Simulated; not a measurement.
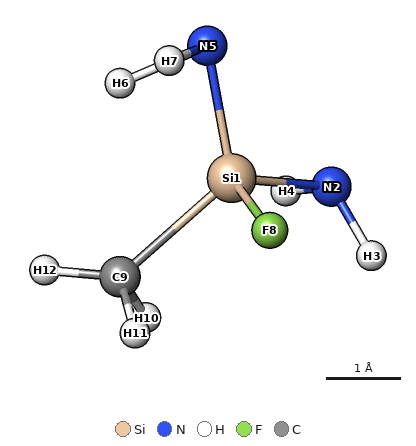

Figure 1. The structure as given in the input (ball-and-stick view, seen at a tilt; atoms are numbered from 1 in the order of the input).

# CH$_{7}$FN$_{2}$Si: molecular dynamics (part 1 of 3)

CH$_{7}$FN$_{2}$Si, computed with RKS r2SCAN-D4/STO-3G.

It belongs to a series of runs on one base structure; here: dynamics from the last frame of an earlier run. Figures and captions count atoms from 1; the log counts them from 0 in places.

## Input
```yaml
crystal:
  periodic: [false, false, false]
  atoms:
    - { symbol: Si, position_ang: [-0.312173, -0.33774, 0.125712] }
    - { symbol: "N", position_ang: [-0.431963, 0.12869, 1.89934] }
    - { symbol: H, position_ang: [-1.4371, 0.566915, 2.021778] }
    - { symbol: H, position_ang: [-0.324382, -0.865297, 2.329602] }
    - { symbol: "N", position_ang: [1.469729, -0.253148, -0.271613] }
    - { symbol: H, position_ang: [1.091588, -1.307514, -0.899418] }
    - { symbol: H, position_ang: [1.207585, -0.156005, -1.444895] }
    - { symbol: F, position_ang: [-1.226732, 0.754608, -0.812146] }
    - { symbol: C, position_ang: [-1.471911, -1.793679, -0.642113] }
    - { symbol: H, position_ang: [-1.967948, -1.98676, 0.218537] }
    - { symbol: H, position_ang: [-2.325626, -1.365413, -1.107696] }
    - { symbol: H, position_ang: [-1.242552, -2.787929, -0.941834] }
basis:
  gaussian: { orbitals: STO-3G }
hamiltonian:
  xc: r2scan
  dispersion: d4
md:
  timestep: 0.5
  n_steps: 250
  ensemble: nve
  temperature: 300.0
  initial_velocities: maxwell_boltzmann
  seed: 515309
```

Run on 1 thread of Arm Neoverse V1, 24 GiB of memory available, shared host.

Run as:
```bash
dft run input.yaml --threads 1 --pin off --max-ram 2048MiB --backend cpu --events-out ev --progress --plain --runs-dir out
```

## Output
```
Engine: dft, aarch64-unknown-linux-gnu
Functional definition: r2SCAN
  parameter k0 = 0.174
  parameter k1 = 0.065
  parameter a1 = 4.9479
  exchange = r2scan_x(k0 = k0, k1 = k1, a1 = a1)
  correlation = r2scan_c
521 factors; integrals over basis functions are off by at most 1.1e-5 eV
mean field evaluation 1: about -14531.6818 eV, gradient 3.7e1 eV
mean field evaluation 2: about -14522.6108 eV, gradient 6.6e1 eV
mean field evaluation 4: about -14536.3705 eV, gradient 2.4e0 eV
mean field evaluation 8: about -14536.2899 eV, gradient 4.8e-2 eV
mean field -14536.28993751 eV, -534.1988021522 hartree, gradient 5.3e-5 eV, S^2 0.000000; 0 other end points of the search recorded, 0 dependent functions left out
the calculation of the forces begins
reference -14536.28994353 eV, -534.1988023736 hartree; 25, 25 occupied and 11, 11 virtual orbitals, 521 factors
md step     0: t =     0.00 fs  T =   300.0 K  F+E_penalty+E_count = -14536.34829349 eV  E_kin = 0.387780 eV  conserved = -14535.96051350 eV  (22 SCF iters)
these checks for a lower state are left out or cut short: starts, cluster_reference, orbital_swaps, neighbouring_geometries, increment
521 factors; integrals over basis functions are off by at most 1.1e-5 eV
mean field evaluation 16: about -14536.5653 eV, gradient 7.4e-3 eV
mean field -14536.46750105 eV, -534.2053274921 hartree, gradient 1.4e-5 eV, S^2 0.000000; 0 other end points of the search recorded, 0 dependent functions left out
the calculation of the forces begins
reference -14536.46750707 eV, -534.2053277131 hartree; 25, 25 occupied and 11, 11 virtual orbitals, 521 factors
md step     1: t =     0.50 fs  T =   435.6 K  F+E_penalty+E_count = -14536.52569296 eV  E_kin = 0.563029 eV  conserved = -14535.96266361 eV  (27 SCF iters)
[... from here on the SCF iterations and repeated set-up lines of each step are left out, up to the last step ...]
md step     2: t =     1.00 fs  T =   670.0 K  F+E_penalty+E_count = -14536.83295306 eV  E_kin = 0.866069 eV  conserved = -14535.96688452 eV  (27 SCF iters)
md step     3: t =     1.50 fs  T =   957.1 K  F+E_penalty+E_count = -14537.20806808 eV  E_kin = 1.237164 eV  conserved = -14535.97090387 eV  (26 SCF iters, 3 dispersion substeps)
md step     4: t =     2.00 fs  T =  1252.4 K  F+E_penalty+E_count = -14537.59180234 eV  E_kin = 1.618874 eV  conserved = -14535.97292788 eV  (26 SCF iters, 3 dispersion substeps)
md step     5: t =     2.50 fs  T =  1532.3 K  F+E_penalty+E_count = -14537.95385325 eV  E_kin = 1.980629 eV  conserved = -14535.97322414 eV  (25 SCF iters, 3 dispersion substeps)
md step     6: t =     3.00 fs  T =  1791.9 K  F+E_penalty+E_count = -14538.28957304 eV  E_kin = 2.316164 eV  conserved = -14535.97340905 eV  (25 SCF iters, 3 dispersion substeps)
md step     7: t =     3.50 fs  T =  2028.4 K  F+E_penalty+E_count = -14538.59650796 eV  E_kin = 2.621931 eV  conserved = -14535.97457727 eV  (25 SCF iters, 3 dispersion substeps)
md step     8: t =     4.00 fs  T =  2228.8 K  F+E_penalty+E_count = -14538.85727482 eV  E_kin = 2.880974 eV  conserved = -14535.97630125 eV  (24 SCF iters, 3 dispersion substeps)
md step     9: t =     4.50 fs  T =  2372.9 K  F+E_penalty+E_count = -14539.04434149 eV  E_kin = 3.067210 eV  conserved = -14535.97713144 eV  (25 SCF iters, 3 dispersion substeps)
md step    10: t =     5.00 fs  T =  2447.9 K  F+E_penalty+E_count = -14539.14034429 eV  E_kin = 3.164197 eV  conserved = -14535.97614702 eV  (24 SCF iters, 3 dispersion substeps)
md step    11: t =     5.50 fs  T =  2458.8 K  F+E_penalty+E_count = -14539.15230497 eV  E_kin = 3.178200 eV  conserved = -14535.97410487 eV  (25 SCF iters, 3 dispersion substeps)
md step    12: t =     6.00 fs  T =  2422.9 K  F+E_penalty+E_count = -14539.10418053 eV  E_kin = 3.131782 eV  conserved = -14535.97239879 eV  (25 SCF iters, 3 dispersion substeps)
md step    13: t =     6.50 fs  T =  2358.3 K  F+E_penalty+E_count = -14539.01968589 eV  E_kin = 3.048292 eV  conserved = -14535.97139421 eV  (25 SCF iters, 3 dispersion substeps)
md step    14: t =     7.00 fs  T =  2278.7 K  F+E_penalty+E_count = -14538.91614381 eV  E_kin = 2.945481 eV  conserved = -14535.97066320 eV  (25 SCF iters, 3 dispersion substeps)
md step    15: t =     7.50 fs  T =  2195.8 K  F+E_penalty+E_count = -14538.80825977 eV  E_kin = 2.838238 eV  conserved = -14535.97002135 eV  (25 SCF iters, 3 dispersion substeps)
md step    16: t =     8.00 fs  T =  2120.0 K  F+E_penalty+E_count = -14538.70988591 eV  E_kin = 2.740330 eV  conserved = -14535.96955547 eV  (25 SCF iters, 3 dispersion substeps)
md step    17: t =     8.50 fs  T =  2060.8 K  F+E_penalty+E_count = -14538.63296720 eV  E_kin = 2.663851 eV  conserved = -14535.96911646 eV  (23 SCF iters, 3 dispersion substeps)
md step    18: t =     9.00 fs  T =  2028.1 K  F+E_penalty+E_count = -14538.58983149 eV  E_kin = 2.621563 eV  conserved = -14535.96826812 eV  (25 SCF iters, 3 dispersion substeps)
md step    19: t =     9.50 fs  T =  2035.9 K  F+E_penalty+E_count = -14538.59862800 eV  E_kin = 2.631567 eV  conserved = -14535.96706145 eV  (25 SCF iters, 3 dispersion substeps)
md step    20: t =    10.00 fs  T =  2099.5 K  F+E_penalty+E_count = -14538.68074865 eV  E_kin = 2.713873 eV  conserved = -14535.96687610 eV  (25 SCF iters, 3 dispersion substeps)
md step    21: t =    10.50 fs  T =  2221.1 K  F+E_penalty+E_count = -14538.84040933 eV  E_kin = 2.870993 eV  conserved = -14535.96941645 eV  (25 SCF iters, 3 dispersion substeps)
md step    22: t =    11.00 fs  T =  2373.3 K  F+E_penalty+E_count = -14539.04194273 eV  E_kin = 3.067781 eV  conserved = -14535.97416193 eV  (25 SCF iters, 3 dispersion substeps)
md step    23: t =    11.50 fs  T =  2506.7 K  F+E_penalty+E_count = -14539.21839527 eV  E_kin = 3.240183 eV  conserved = -14535.97821190 eV  (25 SCF iters, 3 dispersion substeps)
md step    24: t =    12.00 fs  T =  2577.9 K  F+E_penalty+E_count = -14539.31182915 eV  E_kin = 3.332247 eV  conserved = -14535.97958262 eV  (25 SCF iters, 3 dispersion substeps)
md step    25: t =    12.50 fs  T =  2570.0 K  F+E_penalty+E_count = -14539.30125702 eV  E_kin = 3.322046 eV  conserved = -14535.97921111 eV  (24 SCF iters, 3 dispersion substeps)
md step    26: t =    13.00 fs  T =  2485.0 K  F+E_penalty+E_count = -14539.19114407 eV  E_kin = 3.212165 eV  conserved = -14535.97897867 eV  (24 SCF iters, 3 dispersion substeps)
md step    27: t =    13.50 fs  T =  2327.2 K  F+E_penalty+E_count = -14538.98675464 eV  E_kin = 3.008114 eV  conserved = -14535.97864044 eV  (24 SCF iters, 3 dispersion substeps)
md step    28: t =    14.00 fs  T =  2105.3 K  F+E_penalty+E_count = -14538.69727070 eV  E_kin = 2.721286 eV  conserved = -14535.97598496 eV  (24 SCF iters, 3 dispersion substeps)
md step    29: t =    14.50 fs  T =  1851.8 K  F+E_penalty+E_count = -14538.36404602 eV  E_kin = 2.393601 eV  conserved = -14535.97044475 eV  (23 SCF iters, 3 dispersion substeps)
md step    30: t =    15.00 fs  T =  1625.9 K  F+E_penalty+E_count = -14538.06664810 eV  E_kin = 2.101671 eV  conserved = -14535.96497673 eV  (25 SCF iters, 3 dispersion substeps)
md step    31: t =    15.50 fs  T =  1485.2 K  F+E_penalty+E_count = -14537.88269391 eV  E_kin = 1.919814 eV  conserved = -14535.96287993 eV  (25 SCF iters, 3 dispersion substeps)
md step    32: t =    16.00 fs  T =  1453.3 K  F+E_penalty+E_count = -14537.84271301 eV  E_kin = 1.878475 eV  conserved = -14535.96423844 eV  (25 SCF iters, 3 dispersion substeps)
md step    33: t =    16.50 fs  T =  1516.5 K  F+E_penalty+E_count = -14537.92723104 eV  E_kin = 1.960283 eV  conserved = -14535.96694804 eV  (25 SCF iters, 3 dispersion substeps)
md step    34: t =    17.00 fs  T =  1644.4 K  F+E_penalty+E_count = -14538.09513759 eV  E_kin = 2.125612 eV  conserved = -14535.96952590 eV  (25 SCF iters, 3 dispersion substeps)
md step    35: t =    17.50 fs  T =  1805.8 K  F+E_penalty+E_count = -14538.30596469 eV  E_kin = 2.334179 eV  conserved = -14535.97178594 eV  (25 SCF iters, 3 dispersion substeps)
md step    36: t =    18.00 fs  T =  1973.3 K  F+E_penalty+E_count = -14538.52457798 eV  E_kin = 2.550711 eV  conserved = -14535.97386677 eV  (23 SCF iters, 3 dispersion substeps)
md step    37: t =    18.50 fs  T =  2123.7 K  F+E_penalty+E_count = -14538.72054788 eV  E_kin = 2.745155 eV  conserved = -14535.97539280 eV  (24 SCF iters, 3 dispersion substeps)
md step    38: t =    19.00 fs  T =  2242.4 K  F+E_penalty+E_count = -14538.87406826 eV  E_kin = 2.898539 eV  conserved = -14535.97552947 eV  (24 SCF iters, 3 dispersion substeps)
md step    39: t =    19.50 fs  T =  2331.0 K  F+E_penalty+E_count = -14538.98713051 eV  E_kin = 3.013073 eV  conserved = -14535.97405723 eV  (24 SCF iters, 3 dispersion substeps)
md step    40: t =    20.00 fs  T =  2407.4 K  F+E_penalty+E_count = -14539.08428147 eV  E_kin = 3.111803 eV  conserved = -14535.97247882 eV  (24 SCF iters, 3 dispersion substeps)
md step    41: t =    20.50 fs  T =  2488.6 K  F+E_penalty+E_count = -14539.18955065 eV  E_kin = 3.216759 eV  conserved = -14535.97279149 eV  (24 SCF iters, 3 dispersion substeps)
md step    42: t =    21.00 fs  T =  2571.5 K  F+E_penalty+E_count = -14539.29852393 eV  E_kin = 3.323949 eV  conserved = -14535.97457475 eV  (24 SCF iters, 3 dispersion substeps)
md step    43: t =    21.50 fs  T =  2636.8 K  F+E_penalty+E_count = -14539.38378322 eV  E_kin = 3.408340 eV  conserved = -14535.97544293 eV  (24 SCF iters, 3 dispersion substeps)
md step    44: t =    22.00 fs  T =  2671.0 K  F+E_penalty+E_count = -14539.42713836 eV  E_kin = 3.452493 eV  conserved = -14535.97464558 eV  (23 SCF iters, 3 dispersion substeps)
md step    45: t =    22.50 fs  T =  2674.9 K  F+E_penalty+E_count = -14539.43136435 eV  E_kin = 3.457516 eV  conserved = -14535.97384856 eV  (24 SCF iters, 3 dispersion substeps)
md step    46: t =    23.00 fs  T =  2649.8 K  F+E_penalty+E_count = -14539.39956773 eV  E_kin = 3.425132 eV  conserved = -14535.97443568 eV  (24 SCF iters, 3 dispersion substeps)
md step    47: t =    23.50 fs  T =  2585.0 K  F+E_penalty+E_count = -14539.31707076 eV  E_kin = 3.341384 eV  conserved = -14535.97568668 eV  (24 SCF iters, 3 dispersion substeps)
md step    48: t =    24.00 fs  T =  2464.6 K  F+E_penalty+E_count = -14539.16152707 eV  E_kin = 3.185756 eV  conserved = -14535.97577102 eV  (25 SCF iters, 3 dispersion substeps)
md step    49: t =    24.50 fs  T =  2286.1 K  F+E_penalty+E_count = -14538.92883580 eV  E_kin = 2.955066 eV  conserved = -14535.97376972 eV  (25 SCF iters, 3 dispersion substeps)
md step    50: t =    25.00 fs  T =  2070.4 K  F+E_penalty+E_count = -14538.64662338 eV  E_kin = 2.676181 eV  conserved = -14535.97044210 eV  (25 SCF iters, 3 dispersion substeps)
md step    51: t =    25.50 fs  T =  1853.9 K  F+E_penalty+E_count = -14538.36378572 eV  E_kin = 2.396384 eV  conserved = -14535.96740131 eV  (26 SCF iters, 3 dispersion substeps)
md step    52: t =    26.00 fs  T =  1672.2 K  F+E_penalty+E_count = -14538.12723125 eV  E_kin = 2.161450 eV  conserved = -14535.96578152 eV  (27 SCF iters, 3 dispersion substeps)
md step    53: t =    26.50 fs  T =  1546.1 K  F+E_penalty+E_count = -14537.96412927 eV  E_kin = 1.998444 eV  conserved = -14535.96568487 eV  (26 SCF iters, 3 dispersion substeps)
md step    54: t =    27.00 fs  T =  1479.0 K  F+E_penalty+E_count = -14537.87842562 eV  E_kin = 1.911777 eV  conserved = -14535.96664816 eV  (27 SCF iters, 3 dispersion substeps)
md step    55: t =    27.50 fs  T =  1460.8 K  F+E_penalty+E_count = -14537.85648755 eV  E_kin = 1.888234 eV  conserved = -14535.96825347 eV  (24 SCF iters, 3 dispersion substeps)
md step    56: t =    28.00 fs  T =  1472.6 K  F+E_penalty+E_count = -14537.87367485 eV  E_kin = 1.903496 eV  conserved = -14535.97017891 eV  (26 SCF iters, 3 dispersion substeps)
md step    57: t =    28.50 fs  T =  1492.0 K  F+E_penalty+E_count = -14537.90046470 eV  E_kin = 1.928581 eV  conserved = -14535.97188373 eV  (27 SCF iters, 3 dispersion substeps)
md step    58: t =    29.00 fs  T =  1500.2 K  F+E_penalty+E_count = -14537.91166685 eV  E_kin = 1.939118 eV  conserved = -14535.97254919 eV  (27 SCF iters, 3 dispersion substeps)
md step    59: t =    29.50 fs  T =  1491.0 K  F+E_penalty+E_count = -14537.89884618 eV  E_kin = 1.927231 eV  conserved = -14535.97161484 eV  (27 SCF iters, 3 dispersion substeps)
md step    60: t =    30.00 fs  T =  1476.5 K  F+E_penalty+E_count = -14537.87803032 eV  E_kin = 1.908521 eV  conserved = -14535.96950970 eV  (27 SCF iters, 3 dispersion substeps)
md step    61: t =    30.50 fs  T =  1482.1 K  F+E_penalty+E_count = -14537.88318806 eV  E_kin = 1.915803 eV  conserved = -14535.96738485 eV  (26 SCF iters, 3 dispersion substeps)
md step    62: t =    31.00 fs  T =  1534.5 K  F+E_penalty+E_count = -14537.94945272 eV  E_kin = 1.983495 eV  conserved = -14535.96595785 eV  (26 SCF iters, 3 dispersion substeps)
md step    63: t =    31.50 fs  T =  1652.2 K  F+E_penalty+E_count = -14538.10107519 eV  E_kin = 2.135642 eV  conserved = -14535.96543277 eV  (26 SCF iters, 3 dispersion substeps)
md step    64: t =    32.00 fs  T =  1840.8 K  F+E_penalty+E_count = -14538.34581788 eV  E_kin = 2.379417 eV  conserved = -14535.96640121 eV  (26 SCF iters, 3 dispersion substeps)
md step    65: t =    32.50 fs  T =  2086.3 K  F+E_penalty+E_count = -14538.66605660 eV  E_kin = 2.696701 eV  conserved = -14535.96935597 eV  (25 SCF iters, 3 dispersion substeps)
md step    66: t =    33.00 fs  T =  2351.7 K  F+E_penalty+E_count = -14539.01332909 eV  E_kin = 3.039868 eV  conserved = -14535.97346084 eV  (25 SCF iters, 3 dispersion substeps)
md step    67: t =    33.50 fs  T =  2587.8 K  F+E_penalty+E_count = -14539.32191769 eV  E_kin = 3.345009 eV  conserved = -14535.97690872 eV  (24 SCF iters, 3 dispersion substeps)
md step    68: t =    34.00 fs  T =  2752.5 K  F+E_penalty+E_count = -14539.53620707 eV  E_kin = 3.557863 eV  conserved = -14535.97834425 eV  (25 SCF iters, 3 dispersion substeps)
md step    69: t =    34.50 fs  T =  2826.9 K  F+E_penalty+E_count = -14539.63150955 eV  E_kin = 3.653995 eV  conserved = -14535.97751428 eV  (24 SCF iters, 3 dispersion substeps)
md step    70: t =    35.00 fs  T =  2818.5 K  F+E_penalty+E_count = -14539.61824677 eV  E_kin = 3.643231 eV  conserved = -14535.97501571 eV  (24 SCF iters, 3 dispersion substeps)
md step    71: t =    35.50 fs  T =  2754.9 K  F+E_penalty+E_count = -14539.53286830 eV  E_kin = 3.561035 eV  conserved = -14535.97183341 eV  (24 SCF iters, 3 dispersion substeps)
md step    72: t =    36.00 fs  T =  2671.8 K  F+E_penalty+E_count = -14539.42255888 eV  E_kin = 3.453528 eV  conserved = -14535.96903125 eV  (24 SCF iters, 3 dispersion substeps)
md step    73: t =    36.50 fs  T =  2600.7 K  F+E_penalty+E_count = -14539.32908631 eV  E_kin = 3.361630 eV  conserved = -14535.96745607 eV  (25 SCF iters, 3 dispersion substeps)
md step    74: t =    37.00 fs  T =  2559.7 K  F+E_penalty+E_count = -14539.27620685 eV  E_kin = 3.308729 eV  conserved = -14535.96747788 eV  (24 SCF iters, 3 dispersion substeps)
md step    75: t =    37.50 fs  T =  2549.4 K  F+E_penalty+E_count = -14539.26422417 eV  E_kin = 3.295321 eV  conserved = -14535.96890321 eV  (25 SCF iters, 3 dispersion substeps)
md step    76: t =    38.00 fs  T =  2554.3 K  F+E_penalty+E_count = -14539.27278649 eV  E_kin = 3.301660 eV  conserved = -14535.97112603 eV  (25 SCF iters, 3 dispersion substeps)
md step    77: t =    38.50 fs  T =  2550.5 K  F+E_penalty+E_count = -14539.27004231 eV  E_kin = 3.296736 eV  conserved = -14535.97330593 eV  (25 SCF iters, 3 dispersion substeps)
md step    78: t =    39.00 fs  T =  2515.1 K  F+E_penalty+E_count = -14539.22556562 eV  E_kin = 3.251035 eV  conserved = -14535.97453101 eV  (25 SCF iters, 3 dispersion substeps)
md step    79: t =    39.50 fs  T =  2437.0 K  F+E_penalty+E_count = -14539.12419657 eV  E_kin = 3.150074 eV  conserved = -14535.97412283 eV  (25 SCF iters, 3 dispersion substeps)
md step    80: t =    40.00 fs  T =  2323.8 K  F+E_penalty+E_count = -14538.97576751 eV  E_kin = 3.003690 eV  conserved = -14535.97207772 eV  (24 SCF iters, 3 dispersion substeps)
md step    81: t =    40.50 fs  T =  2201.1 K  F+E_penalty+E_count = -14538.81436197 eV  E_kin = 2.845178 eV  conserved = -14535.96918366 eV  (25 SCF iters, 3 dispersion substeps)
md step    82: t =    41.00 fs  T =  2103.5 K  F+E_penalty+E_count = -14538.68560202 eV  E_kin = 2.719007 eV  conserved = -14535.96659483 eV  (25 SCF iters, 3 dispersion substeps)
md step    83: t =    41.50 fs  T =  2060.2 K  F+E_penalty+E_count = -14538.62826830 eV  E_kin = 2.663003 eV  conserved = -14535.96526487 eV  (25 SCF iters, 3 dispersion substeps)
md step    84: t =    42.00 fs  T =  2083.7 K  F+E_penalty+E_count = -14538.65903219 eV  E_kin = 2.693350 eV  conserved = -14535.96568207 eV  (24 SCF iters, 3 dispersion substeps)
md step    85: t =    42.50 fs  T =  2164.1 K  F+E_penalty+E_count = -14538.76521584 eV  E_kin = 2.797307 eV  conserved = -14535.96790852 eV  (25 SCF iters, 3 dispersion substeps)
md step    86: t =    43.00 fs  T =  2270.4 K  F+E_penalty+E_count = -14538.90606520 eV  E_kin = 2.934751 eV  conserved = -14535.97131372 eV  (25 SCF iters, 3 dispersion substeps)
md step    87: t =    43.50 fs  T =  2360.6 K  F+E_penalty+E_count = -14539.02543226 eV  E_kin = 3.051284 eV  conserved = -14535.97414784 eV  (26 SCF iters, 3 dispersion substeps)
md step    88: t =    44.00 fs  T =  2401.3 K  F+E_penalty+E_count = -14539.07845190 eV  E_kin = 3.103882 eV  conserved = -14535.97456950 eV  (26 SCF iters, 3 dispersion substeps)
md step    89: t =    44.50 fs  T =  2386.4 K  F+E_penalty+E_count = -14539.05712283 eV  E_kin = 3.084660 eV  conserved = -14535.97246322 eV  (26 SCF iters, 3 dispersion substeps)
md step    90: t =    45.00 fs  T =  2338.1 K  F+E_penalty+E_count = -14538.99169402 eV  E_kin = 3.022194 eV  conserved = -14535.96949962 eV  (26 SCF iters, 3 dispersion substeps)
md step    91: t =    45.50 fs  T =  2289.6 K  F+E_penalty+E_count = -14538.92715147 eV  E_kin = 2.959601 eV  conserved = -14535.96755034 eV  (26 SCF iters, 3 dispersion substeps)
md step    92: t =    46.00 fs  T =  2265.9 K  F+E_penalty+E_count = -14538.89622394 eV  E_kin = 2.928872 eV  conserved = -14535.96735152 eV  (26 SCF iters, 3 dispersion substeps)
md step    93: t =    46.50 fs  T =  2273.6 K  F+E_penalty+E_count = -14538.90736700 eV  E_kin = 2.938817 eV  conserved = -14535.96854980 eV  (25 SCF iters, 3 dispersion substeps)
md step    94: t =    47.00 fs  T =  2303.5 K  F+E_penalty+E_count = -14538.94806026 eV  E_kin = 2.977562 eV  conserved = -14535.97049834 eV  (26 SCF iters, 3 dispersion substeps)
md step    95: t =    47.50 fs  T =  2336.8 K  F+E_penalty+E_count = -14538.99322121 eV  E_kin = 3.020484 eV  conserved = -14535.97273754 eV  (26 SCF iters, 3 dispersion substeps)
md step    96: t =    48.00 fs  T =  2349.8 K  F+E_penalty+E_count = -14539.01218515 eV  E_kin = 3.037309 eV  conserved = -14535.97487611 eV  (26 SCF iters, 3 dispersion substeps)
md step    97: t =    48.50 fs  T =  2320.2 K  F+E_penalty+E_count = -14538.97542224 eV  E_kin = 2.999092 eV  conserved = -14535.97633068 eV  (26 SCF iters, 3 dispersion substeps)
```

Run time: the r2SCAN-D4/STO-3G dynamics run behind this (12 atoms in its input) took 16 min of wall time on one thread of Arm Neoverse V1. The machine was shared, so the time is rough. The program was a development build.
